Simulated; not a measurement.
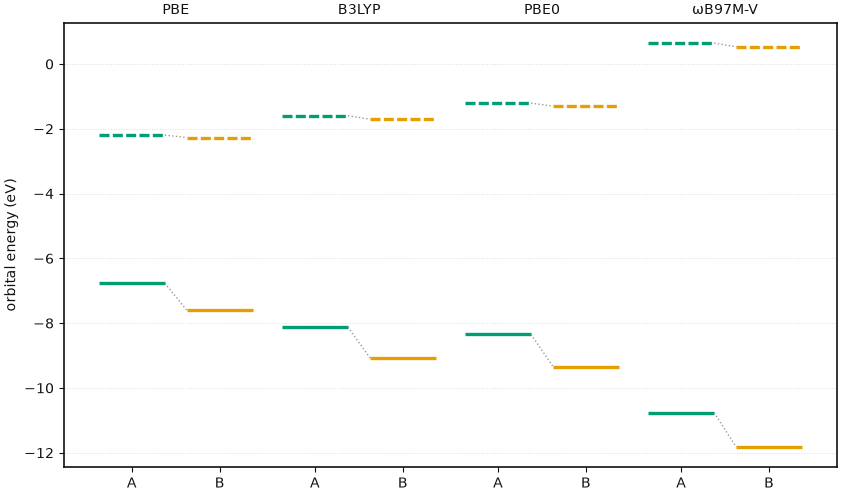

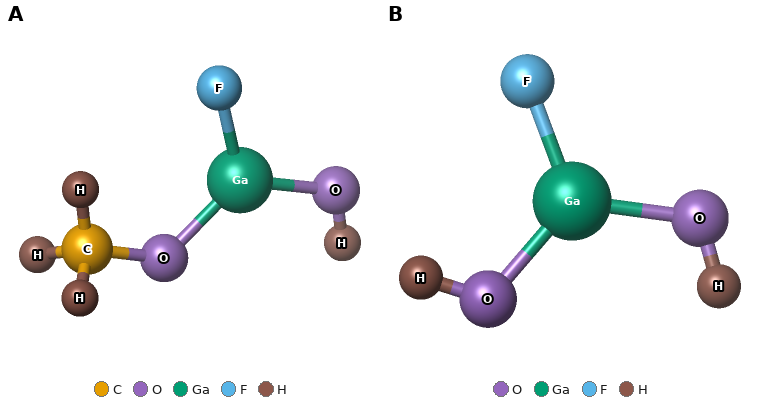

One change: A, CH₄FGaO₂ (SMILES C[O][Ga]([OH])[F]), becomes B, GaH₂O₂F (SMILES [OH][Ga]([OH])[F]). CH₃ on O is replaced by H. HOMO (solid) and LUMO (dashed) computed in def2-TZVPP at PBE0-D4/def2-TZVP geometries, both minima by their frequencies, gas phase. Empty levels above zero depend strongly on the basis.

Question: What does the change do to HOMO and LUMO?

Answer: PBE: the HOMO falls by 0.84 eV, the LUMO falls by 0.08 eV, and the separation goes from 4.57 to 5.33 eV. B3LYP: the HOMO falls by 0.95 eV, the LUMO falls by 0.11 eV, and the separation goes from 6.52 to 7.37 eV. PBE0: the HOMO falls by 0.99 eV, the LUMO falls by 0.09 eV, and the separation goes from 7.14 to 8.04 eV. ωB97M-V: the HOMO falls by 1.06 eV, the LUMO falls by 0.12 eV, and the separation goes from 11.41 to 12.35 eV.

Question: Do the functionals agree on the effect?

Answer: They agree on the direction for both levels; the HOMO shift lies between −1.06 and −0.84 eV and the LUMO shift between −0.12 and −0.08 eV, while the separations themselves differ by up to 7.0 eV between functionals.

Note: one conformer of each flexible molecule.
